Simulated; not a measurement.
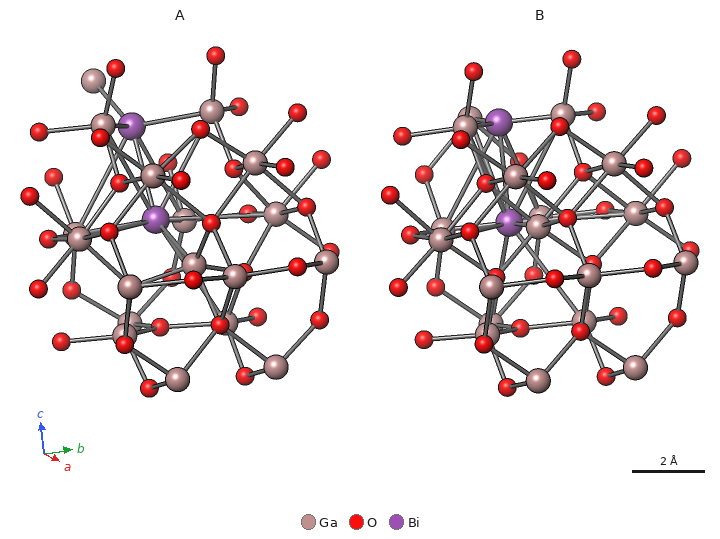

Two geometries of a defect cell of composition Ga₄₈O₇₀Bi₂, drawn at one scale. One is the start of a relaxation, the other its converged end. The picture is a ball-and-stick view of the atoms within 5.0 Å of the atom that moves most (axes of the cell of the calculation (origin shifted)), seen slightly off an axis.

Computed with an electronic-structure code, DFT, PBEsol, PAW, plane waves. Set-up: plane-wave cutoff 420 eV; k-point mesh 1 × 1 × 1; mesh shifted by (0.25, 0.25, 0.25); no spin polarisation; atoms relaxed in a fixed cell; force threshold 0.03 eV/Å; at most 80 steps.

Question: Which of the two is the end point?

Answer: Structure A is the relaxed one. The largest moves, 1.34 Å, are those of Ga atoms. Largest moves by element: Ga 1.34 Å, Bi 0.52 Å, O 0.45 Å. The cell doesn't change. Among the contacts that change: Bi–Ga 3.489 → 5.052 Å, Ga–O 3.638 → 2.142 Å, Ga–O 2.038 → 3.139 Å, Ga–O 2.086 → 3.142 Å. New bonds form: Ga–O (3.64 → 2.14 Å). Bonds break: Ga–O (2.04 → 3.14 Å), Ga–O (2.09 → 3.14 Å), Ga–O (2.10 → 3.14 Å). Bond angles that change, for instance: O–Ga–Bi 169.7° → 110.4°, Ga–Bi–Bi 92.3° → 139.7°, O–Ga–O 100.8° → 138.7°. Over 12 geometry steps the energy falls by 31.456 eV per cell of the calculation. The largest force component goes from 24 to 0.022 eV/Å. Cost: 33 s on 1 × NVIDIA GB300 Max-Q with 8 threads of Arm Neoverse-V2, peak memory 2.5 GiB.
